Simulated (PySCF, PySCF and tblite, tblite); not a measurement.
# C₅H₉O+: a path driven as rotation about a bond, and NMR exchange

Aim: the barrier and rate of rotation about a bond in C₅H₉O+ (`C=C([CH+]C)OC`), and what it does to NMR lines.

Programs: PySCF 2.14.0 with density-fitted response routines of our own, and tblite 0.8.0. All values are computed, except where a source is named. Atoms count from 0 throughout.

### 1 The molecule as given

15 atoms, charge 1, multiplicity 1; geometry from: force field or distance geometry start.

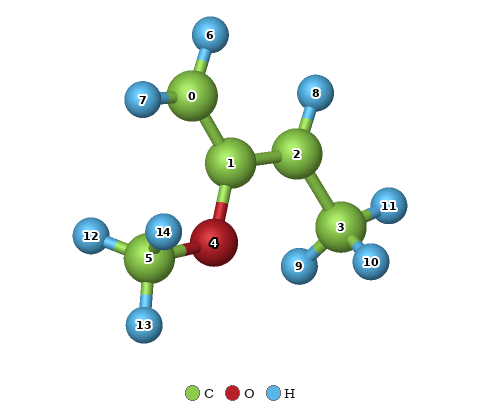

The starting geometry (carbon green, oxygen red, hydrogen blue), atoms numbered.

### 2 GFN2-xTB relaxation, start minimum

The job: settings as JSON, then the geometry in Å.

```
{"job": {"xc": "GFN2-xTB", "basis": "xTB", "kind": "relax"}, "charge": 1, "multiplicity": 1}
C      0.419500    -1.728500     0.299300
C     -0.033200    -0.475400     0.055600
C     -1.372600    -0.115000     0.406100
C     -1.910700     1.267700     0.150600
O      0.692800     0.546400    -0.481600
C      2.037500     0.291400    -0.861800
H     -0.235300    -2.472900     0.740800
H      1.422800    -2.044900     0.069100
H     -2.037200    -0.850800     0.848500
H     -1.884200     1.508000    -0.901600
H     -1.342200     2.004500     0.718700
H     -2.956200     1.317600     0.488900
H      2.092300    -0.481500    -1.620600
H      2.461100     1.212900    -1.281300
H      2.641000     0.028500     0.016100
```

Launch:

```sh
> OMP_NUM_THREADS=1 python ens_run.py task.json out
```

One launch serves the whole session.

Standard output:

```text
step      E/eV     max force
  0    -512.49738    2.570
  1    -512.61508    1.146
  2    -512.64190    0.537
  3    -512.66591    0.367
  4    -512.68170    0.308
  5    -512.68874    0.267
  6    -512.69208    0.171
  7    -512.69408    0.119
  8    -512.69554    0.115
  9    -512.69658    0.102
 10    -512.69737    0.071
 11    -512.69794    0.054
 12    -512.69836    0.053
 13    -512.69871    0.047
 14    -512.69903    0.050
 15    -512.69931    0.053
 16    -512.69955    0.041
 17    -512.69973    0.032
 18    -512.69986    0.025
 19    -512.69994    0.017
 20    -512.70001    0.021
 21    -512.70010    0.029
 22    -512.70021    0.041
 23    -512.70033    0.039
 24    -512.70045    0.030
 25    -512.70057    0.032
 26    -512.70072    0.039
 27    -512.70086    0.033
 28    -512.70094    0.024
 29    -512.70097    0.012
 30    -512.70099    0.010
 31    -512.70101    0.014
 32    -512.70103    0.012
 33    -512.70104    0.009
 34    -512.70105    0.006
 35    -512.70105    0.006
 36    -512.70106    0.008
 37    -512.70106    0.005
 38    -512.70107    0.003
 39    -512.70107    0.003
 40    -512.70107    0.003
 41    -512.70107    0.004
 42    -512.70107    0.004
 43    -512.70107    0.003
 44    -512.70107    0.003
```

Hardware: 1 thread of AMD EPYC, shared host.

Gain 0.204 eV; displacement 0.06 Å root mean square.

### 3 Relaxed scan, rotation

The job: settings as JSON, then the geometry in Å.

```
{"job": {"xc": "GFN2-xTB", "basis": "xTB", "coordinate": [["t", [0, 1, 2, 3], 0.25], ["t", [0, 1, 2, 8], 0.25], ["t", [4, 1, 2, 3], 0.25], ["t", [4, 1, 2, 8], 0.25]], "kind": "drive"}, "charge": 1, "multiplicity": 1}
C      0.394299    -1.719940     0.306168
C     -0.042187    -0.440035     0.058256
C     -1.379362    -0.101402     0.398087
C     -1.912566     1.207872     0.175107
O      0.670504     0.544687    -0.480271
C      2.021988     0.305632    -0.855167
H     -0.264631    -2.447174     0.747457
H      1.394864    -2.048095     0.075734
H     -1.993649    -0.876516     0.838927
H     -1.776348     1.487946    -0.880750
H     -1.264783     1.958134     0.653956
H     -2.946329     1.327113     0.482856
H      2.086313    -0.470557    -1.620514
H      2.379614     1.247825    -1.264343
H      2.627859     0.032501     0.011260
```

Standard output:

```text
point  coordinate     E/eV
  0    104.500     -512.67468
  1    119.100     -512.60713
  2    134.000     -512.51952
  3    150.900     -512.97953
  4    165.200     -513.04621
  5    179.800     -513.05213
  6    194.400     -513.01197
  7    208.700     -512.91747
  8    222.400     -512.74860
  9    235.800     -512.41646
 10    255.200     -512.48029
 11    270.000     -512.59411
```

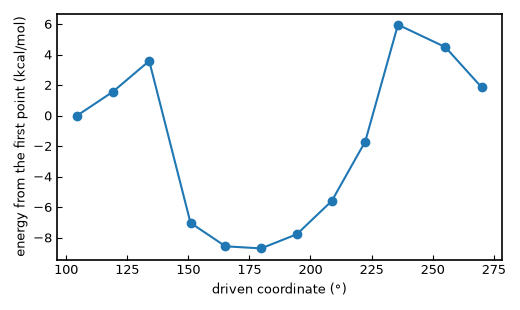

Energy along the scan.

### 4 Nudged elastic band, leg 1

Changed since step 3:

```diff
@@ -1,2 +1,2 @@
-{"job": {"xc": "GFN2-xTB", "basis": "xTB", "coordinate": [["t", [0, 1, 2, 3], 0.25], ["t", [0, 1, 2, 8], 0.25], ["t", [4, 1, 2, 3], 0.25], ["t", [4, 1, 2, 8], 0.25]], "kind": "drive"}, "charge": 1, "multiplicity": 1}
+{"job": {"xc": "GFN2-xTB", "basis": "xTB", "kind": "neb"}, "charge": 1, "multiplicity": 1}
 C      0.394299    -1.719940     0.306168
```

Standard output:

```text
image   E - E0 / eV
  0       0.0000
  1       0.0540
  2       0.1682
  3      -0.0704
  4      -0.3378
  5      -0.3714
  6      -0.4016
```

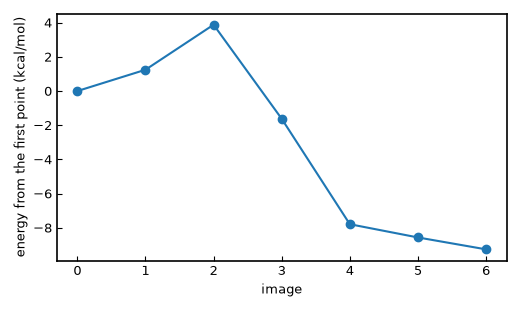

Energy along the band.

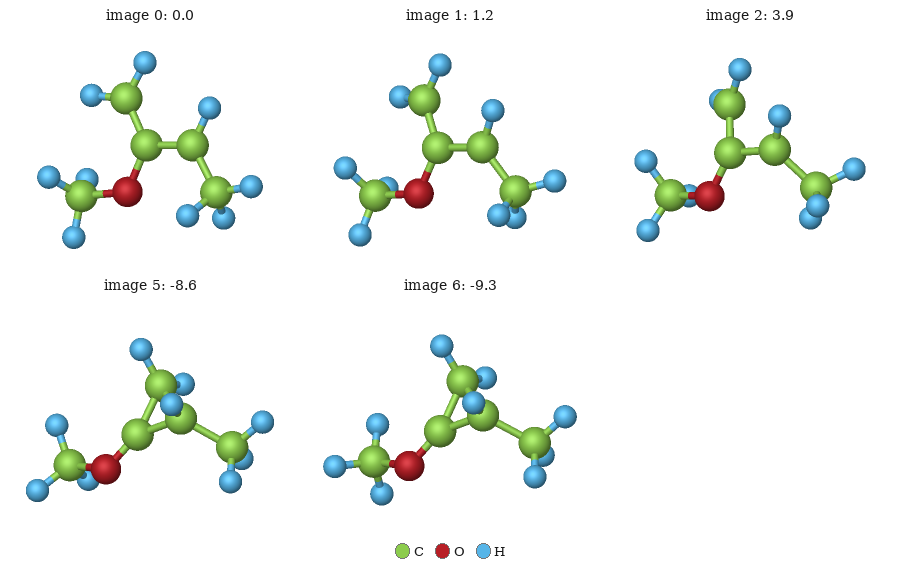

Images along the band, with energies in kcal/mol.

### 5 Saddle search, leg 1

The job: settings as JSON, then the geometry in Å.

```
{"job": {"xc": "GFN2-xTB", "basis": "xTB", "kind": "saddle"}, "charge": 1, "multiplicity": 1}
C      0.198325    -1.548819     0.337832
C      0.197868    -0.171423     0.397861
C     -1.122369     0.107019     0.811152
C     -1.996655     1.031592     0.115117
O      0.969414     0.690073    -0.192056
C      2.185976     0.241860    -0.787175
H     -0.323047    -2.168585     1.043421
H      0.679361    -2.060374    -0.484844
H     -1.530182    -0.444711     1.647349
H     -1.552354     1.452078    -0.783625
H     -2.229759     1.849082     0.811378
H     -2.966940     0.574705    -0.099131
H      1.999938    -0.115684    -1.801767
H      2.841545     1.110066    -0.824839
H      2.648877    -0.546880    -0.190673
```

Standard output:

```text
step      E/eV     max force
  0    -512.53285   0.0640
  1    -512.52026   0.0787
  2    -512.51741   0.1560
  3    -512.51953   0.0397
  4    -512.51966   0.0272
  5    -512.51965   0.0158
  6    -512.51967   0.0010
lowest wavenumbers (cm-1): -207.3 140.4 143.3 149.5 219.9 291.8
```

Hardware: 1 thread of AMD EPYC, shared host.

Point group C1; 1 imaginary mode, 207i cm⁻¹, carried by C0, H7, C1, C3. Steps downhill from it reached both ends.

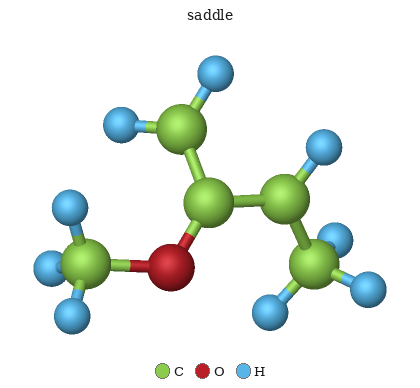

The saddle point.

### 6 Nudged elastic band, leg 2

The job: settings as JSON, then the geometry in Å.

```
{"job": {"xc": "GFN2-xTB", "basis": "xTB", "kind": "neb"}, "charge": 1, "multiplicity": 1}
C     -0.276667    -1.219657     0.203522
C      0.336635     0.088966     0.188223
C     -1.011767     0.035087     0.704747
C     -2.156495     0.650188    -0.072314
O      1.291433     0.799406    -0.145585
C      2.472439     0.267924    -0.758881
H      0.050285    -1.962493     0.919896
H     -0.564073    -1.663238    -0.743858
H     -1.128917     0.137604     1.779581
H     -2.013820     0.538305    -1.143485
H     -2.248865     1.707469     0.162765
H     -3.081761     0.154169     0.209700
H      2.585885     0.765844    -1.723601
H      3.316780     0.547287    -0.126107
H      2.419539    -0.813819    -0.882678
```

Standard output:

```text
image   E - E0 / eV
  0       0.0000
  1       0.0439
  2       0.0916
  3       0.2973
  4       0.7217
  5       0.5599
  6       0.5017
```

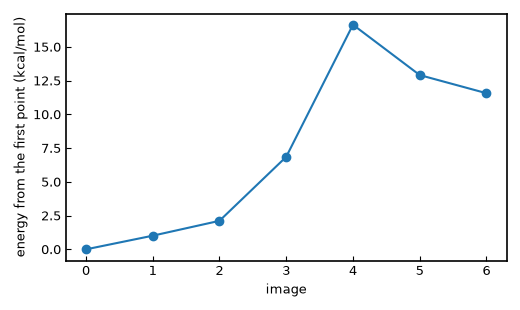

Energy along the band.

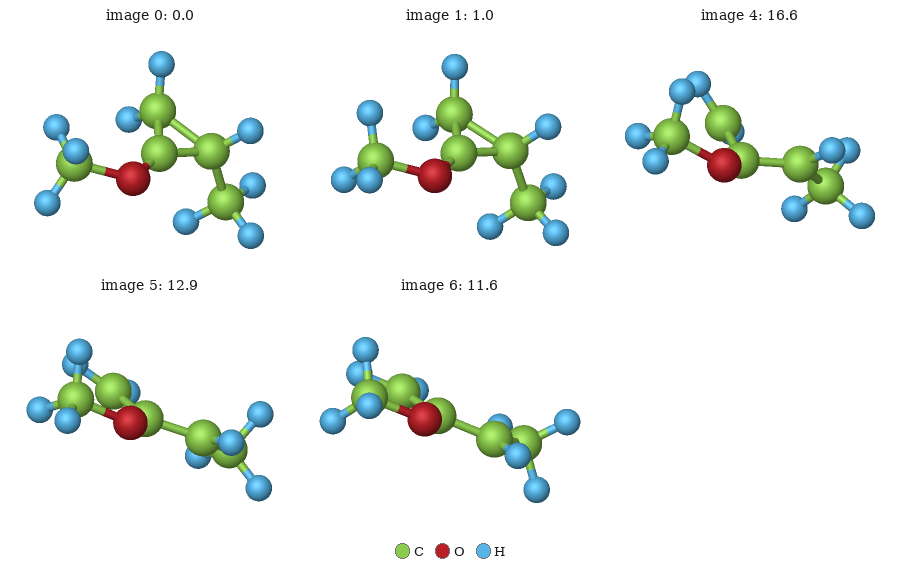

Images along the band, with energies in kcal/mol.

### 7 Saddle search, leg 2

The job: settings as JSON, then the geometry in Å.

```
{"job": {"xc": "GFN2-xTB", "basis": "xTB", "kind": "saddle"}, "charge": 1, "multiplicity": 1}
C     -0.147894    -1.067536    -0.426794
C      0.235994     0.226319    -0.130297
C     -0.923672     0.530077     0.611524
C     -2.335240     0.559457     0.235623
O      1.395498     0.753028     0.057495
C      2.573166     0.024518    -0.289969
H      0.541808    -1.889172    -0.281845
H     -1.103721    -1.322646    -0.843627
H     -0.708372     0.852687     1.630171
H     -2.511499     0.461208    -0.831996
H     -2.752303     1.506225     0.592126
H     -2.899974    -0.205142     0.776205
H      2.417642    -0.592524    -1.175934
H      3.349139     0.763421    -0.478807
H      2.869428    -0.599920     0.556125
```

Standard output:

```text
step      E/eV     max force
  0    -512.38097   0.0558
  1    -512.39666   0.1174
  2    -512.38728   0.0572
  3    -512.39307   0.0440
  4    -512.39930   0.0752
  5    -512.40428   0.0882
  6    -512.40735   0.0428
  7    -512.40816   0.0643
  8    -512.40827   0.0242
  9    -512.40833   0.0017
lowest wavenumbers (cm-1): -269.5 133.8 149.2 192.0 254.5 270.9
```

Point group C1; 1 imaginary mode, 270i cm⁻¹, carried by C2, C0, H6, C1. Steps downhill from it reached both ends.

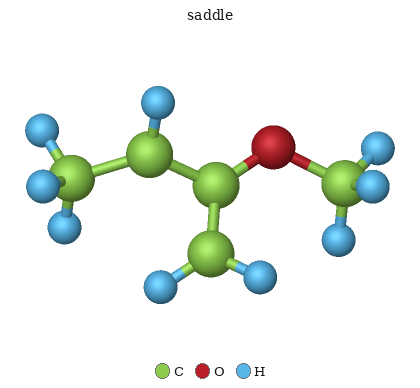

The saddle point.

### 8 Shieldings, start: PBE0/pcSseg-1 in cyclohexane

The job: settings as JSON, then the geometry in Å.

```
{"job": {"kind": "nmr", "xc": "PBE0", "basis": "pcSseg-1", "solvent": "cyclohexane", "pop": false}, "charge": 1, "multiplicity": 1}
C      0.394299    -1.719940     0.306168
C     -0.042187    -0.440035     0.058256
C     -1.379362    -0.101402     0.398087
C     -1.912566     1.207872     0.175107
O      0.670504     0.544687    -0.480271
C      2.021988     0.305632    -0.855167
H     -0.264631    -2.447174     0.747457
H      1.394864    -2.048095     0.075734
H     -1.993649    -0.876516     0.838927
H     -1.776348     1.487946    -0.880750
H     -1.264783     1.958134     0.653956
H     -2.946329     1.327113     0.482856
H      2.086313    -0.470557    -1.620514
H      2.379614     1.247825    -1.264343
H      2.627859     0.032501     0.011260
```

Standard output:

```text
coarse grid: 12096 points
cycle   1  E = -270.4279101548  dE =  9.398e-01  |g| = 4.987e-01  |ddm| = 3.289e+00
cycle   2  E = -270.3656800133  dE =  6.223e-02  |g| = 7.611e-01  |ddm| = 1.022e+00
cycle   3  E = -270.4757270609  dE = -1.100e-01  |g| = 7.828e-02  |ddm| = 6.482e-01
cycle   4  E = -270.4765823434  dE = -8.553e-04  |g| = 4.102e-02  |ddm| = 8.148e-02
cycle   5  E = -270.4769681654  dE = -3.858e-04  |g| = 1.817e-02  |ddm| = 4.577e-02
cycle   6  E = -270.4770522086  dE = -8.404e-05  |g| = 5.742e-03  |ddm| = 1.688e-02
cycle   7  E = -270.4770600778  dE = -7.869e-06  |g| = 7.817e-04  |ddm| = 5.190e-03
final grid: 115600 points
cycle   8  E = -270.5238344600  dE = -3.389e-05  |g| = 1.157e-02  |ddm| = 3.062e-02
cycle   9  E = -270.5238054914  dE =  2.897e-05  |g| = 1.720e-02  |ddm| = 1.870e-02
cycle  10  E = -270.5238593361  dE = -5.384e-05  |g| = 2.575e-03  |ddm| = 1.275e-02
cycle  11  E = -270.5238609639  dE = -1.628e-06  |g| = 6.293e-04  |ddm| = 2.401e-03
cycle  12  E = -270.5238610685  dE = -1.046e-07  |g| = 1.416e-04  |ddm| = 6.016e-04
cycle  13  E = -270.5238610739  dE = -5.340e-09  |g| = 3.462e-05  |ddm| = 1.373e-04
cycle  14  E = -270.5238610741  dE = -2.645e-10  |g| = 9.360e-06  |ddm| = 2.897e-05
converged SCF energy = -270.5238610741

GIAO shielding tensors (ppm)
atom      isotropic    diamagn.    paramagn.     s11        s22        s33       span
  0 C        9.250     256.845    -247.596    -82.468    -53.980    164.198    246.666
  1 C       12.702     255.790    -243.089    -68.540     -5.801    112.446    180.986
  2 C      -69.455     258.771    -328.226   -218.578   -129.805    140.019    358.596
  3 C      148.724     251.232    -102.507    106.706    156.648    182.818     76.112
  4 O      207.373     402.575    -195.203     81.408    218.572    322.138    240.730
  5 C      127.113     246.433    -119.320     97.465    105.898    177.976     80.511
  6 H       23.790      29.853      -6.064     20.089     23.958     27.322      7.233
  7 H       23.412      29.999      -6.587     18.384     23.018     28.833     10.449
  8 H       21.336      30.836      -9.500     14.680     21.677     27.650     12.970
  9 H       27.498      28.522      -1.023     23.076     27.041     32.379      9.303
 10 H       27.496      28.756      -1.260     23.074     27.047     32.367      9.293
 11 H       27.684      26.325       1.358     23.890     26.392     32.769      8.878
 12 H       27.618      29.353      -1.735     24.638     24.792     33.423      8.786
 13 H       26.719      28.269      -1.549     22.650     25.529     31.979      9.329
 14 H       27.619      29.571      -1.952     24.639     24.790     33.429      8.790
```

It took 41 s on 1 thread of AMD EPYC, shared host; peak memory 0.82 GiB.

In short: HOMO -10.45 eV, LUMO -6.74 eV.

### 9 Shieldings, saddle of leg 2: PBE0/pcSseg-1 in cyclohexane

The job: settings as JSON, then the geometry in Å.

```
{"job": {"kind": "nmr", "xc": "PBE0", "basis": "pcSseg-1", "solvent": "cyclohexane", "pop": false}, "charge": 1, "multiplicity": 1}
C     -0.130442    -1.116741    -0.369357
C      0.230580     0.175237    -0.046475
C     -0.943017     0.481791     0.673324
C     -2.321659     0.575345     0.206549
O      1.384191     0.719382     0.136958
C      2.558537     0.058431    -0.333121
H      0.583019    -1.921855    -0.244236
H     -1.090475    -1.397443    -0.757580
H     -0.773970     0.765157     1.711468
H     -2.447976     0.363644    -0.851619
H     -2.638859     1.607528     0.399861
H     -2.999480    -0.037624     0.804155
H      2.392607    -0.388041    -1.314989
H      3.329643     0.823695    -0.395088
H      2.867301    -0.708506     0.380149
```

Standard output:

```text
coarse grid: 12096 points
cycle   1  E = -270.4190193319  dE =  1.020e+00  |g| = 4.739e-01  |ddm| = 3.276e+00
cycle   2  E = -270.3629916701  dE =  5.603e-02  |g| = 7.302e-01  |ddm| = 8.394e-01
cycle   3  E = -270.4623285059  dE = -9.934e-02  |g| = 9.371e-02  |ddm| = 5.050e-01
cycle   4  E = -270.4637618246  dE = -1.433e-03  |g| = 3.735e-02  |ddm| = 8.826e-02
cycle   5  E = -270.4640790618  dE = -3.172e-04  |g| = 7.707e-03  |ddm| = 3.430e-02
cycle   6  E = -270.4640903246  dE = -1.126e-05  |g| = 3.138e-03  |ddm| = 7.848e-03
cycle   7  E = -270.4640926515  dE = -2.327e-06  |g| = 8.102e-04  |ddm| = 2.731e-03
final grid: 115600 points
cycle   8  E = -270.5100784867  dE = -2.583e-05  |g| = 1.121e-02  |ddm| = 2.414e-02
cycle   9  E = -270.5100490491  dE =  2.944e-05  |g| = 1.696e-02  |ddm| = 1.650e-02
cycle  10  E = -270.5101033994  dE = -5.435e-05  |g| = 2.022e-03  |ddm| = 1.106e-02
cycle  11  E = -270.5101042834  dE = -8.841e-07  |g| = 1.260e-04  |ddm| = 1.517e-03
cycle  12  E = -270.5101042858  dE = -2.310e-09  |g| = 7.780e-05  |ddm| = 1.557e-04
cycle  13  E = -270.5101042870  dE = -1.287e-09  |g| = 3.517e-05  |ddm| = 8.560e-05
cycle  14  E = -270.5101042874  dE = -3.185e-10  |g| = 1.004e-05  |ddm| = 3.523e-05
converged SCF energy = -270.5101042874

GIAO shielding tensors (ppm)
atom      isotropic    diamagn.    paramagn.     s11        s22        s33       span
  0 C       64.363     261.120    -196.757    -11.072     34.146    170.015    181.087
  1 C      -10.970     255.342    -266.311   -109.265    -23.432     99.789    209.054
  2 C       11.920     259.618    -247.698    -74.416    -39.704    149.881    224.297
  3 C      158.984     248.583     -89.599    130.658    166.033    180.261     49.603
  4 O      142.805     398.048    -255.243    -38.250    138.577    328.087    366.338
  5 C      125.174     246.261    -121.088     91.645    103.079    180.798     89.153
  6 H       25.786      31.248      -5.461     23.487     25.368     28.504      5.017
  7 H       24.865      31.948      -7.083     21.811     24.523     28.262      6.452
  8 H       23.906      30.979      -7.072     22.082     22.529     27.108      5.027
  9 H       28.650      29.328      -0.678     25.032     27.894     33.023      7.991
 10 H       28.325      26.001       2.324     24.262     25.650     35.063     10.801
 11 H       27.965      26.380       1.585     24.762     25.770     33.364      8.602
 12 H       27.213      28.923      -1.710     24.198     25.339     32.102      7.904
 13 H       26.532      26.928      -0.396     22.991     24.931     31.674      8.682
 14 H       27.297      28.534      -1.237     23.999     24.954     32.938      8.938
```

Run time: 40 s. Hardware: 1 thread of AMD EPYC, shared host; peak memory 0.83 GiB.

In short: HOMO -10.83 eV, LUMO -5.21 eV.

### 10 Shieldings, end: PBE0/pcSseg-1 in cyclohexane

The job: settings as JSON, then the geometry in Å.

```
{"job": {"kind": "nmr", "xc": "PBE0", "basis": "pcSseg-1", "solvent": "cyclohexane", "pop": false}, "charge": 1, "multiplicity": 1}
C     -0.049616    -1.035054    -0.939456
C      0.144250     0.024244    -0.080436
C     -0.942717     0.702653     0.526991
C     -2.348948     0.471389     0.384674
O      1.327604     0.518750     0.275439
C      2.516409    -0.055145    -0.247786
H      0.773773    -1.558537    -1.395806
H     -1.035422    -1.384197    -1.186356
H     -0.635605     1.508916     1.190588
H     -2.635540    -0.334067    -0.284010
H     -2.833779     1.411402     0.083249
H     -2.786433     0.316909     1.381801
H      2.546843     0.026827    -1.336969
H      3.330441     0.524223     0.182152
H      2.614557    -1.100754     0.054019
```

Standard output:

```text
coarse grid: 12096 points
cycle   1  E = -270.4211842522  dE =  9.448e-01  |g| = 5.069e-01  |ddm| = 3.321e+00
cycle   2  E = -270.3637733360  dE =  5.741e-02  |g| = 7.554e-01  |ddm| = 9.198e-01
cycle   3  E = -270.4711150775  dE = -1.073e-01  |g| = 6.994e-02  |ddm| = 5.614e-01
cycle   4  E = -270.4718691728  dE = -7.541e-04  |g| = 2.937e-02  |ddm| = 6.216e-02
cycle   5  E = -270.4720693131  dE = -2.001e-04  |g| = 6.780e-03  |ddm| = 2.849e-02
cycle   6  E = -270.4720795446  dE = -1.023e-05  |g| = 1.803e-03  |ddm| = 6.662e-03
cycle   7  E = -270.4720802175  dE = -6.729e-07  |g| = 7.565e-04  |ddm| = 1.801e-03
final grid: 115600 points
cycle   8  E = -270.5180696682  dE = -3.035e-05  |g| = 1.156e-02  |ddm| = 3.011e-02
cycle   9  E = -270.5180259765  dE =  4.369e-05  |g| = 1.867e-02  |ddm| = 1.931e-02
cycle  10  E = -270.5180933165  dE = -6.734e-05  |g| = 3.530e-03  |ddm| = 1.451e-02
cycle  11  E = -270.5180967769  dE = -3.460e-06  |g| = 6.735e-04  |ddm| = 3.236e-03
cycle  12  E = -270.5180968875  dE = -1.106e-07  |g| = 1.205e-04  |ddm| = 5.800e-04
cycle  13  E = -270.5180968911  dE = -3.581e-09  |g| = 2.960e-05  |ddm| = 1.226e-04
cycle  14  E = -270.5180968913  dE = -1.837e-10  |g| = 9.912e-06  |ddm| = 2.768e-05
converged SCF energy = -270.5180968913

GIAO shielding tensors (ppm)
atom      isotropic    diamagn.    paramagn.     s11        s22        s33       span
  0 C       18.356     258.396    -240.040    -86.365    -38.589    180.022    266.387
  1 C       13.195     256.175    -242.981    -70.738      2.868    107.454    178.193
  2 C      -67.975     257.848    -325.824   -204.569   -140.825    141.468    346.038
  3 C      148.683     250.764    -102.081    104.531    162.561    178.957     74.426
  4 O      197.793     400.215    -202.422     69.672    235.686    288.022    218.350
  5 C      126.549     246.326    -119.777     98.359    106.657    174.630     76.272
  6 H       23.763      30.444      -6.681     19.521     22.993     28.773      9.252
  7 H       22.999      31.533      -8.534     19.213     22.988     26.796      7.583
  8 H       21.399      31.366      -9.966     13.890     21.215     29.094     15.204
  9 H       27.836      29.626      -1.790     23.826     27.991     31.693      7.867
 10 H       27.449      25.047       2.402     24.189     24.968     33.190      9.001
 11 H       27.453      25.290       2.164     24.204     24.954     33.202      8.998
 12 H       27.715      29.092      -1.378     24.835     24.996     33.313      8.479
 13 H       26.768      27.561      -0.793     22.810     25.517     31.976      9.166
 14 H       27.707      29.272      -1.566     24.810     24.980     33.330      8.520
```

It took 36 s on 1 thread of AMD EPYC, shared host; peak memory 0.83 GiB.

Key values: HOMO -10.27 eV, LUMO -6.86 eV.

[end of part 1 of 2]
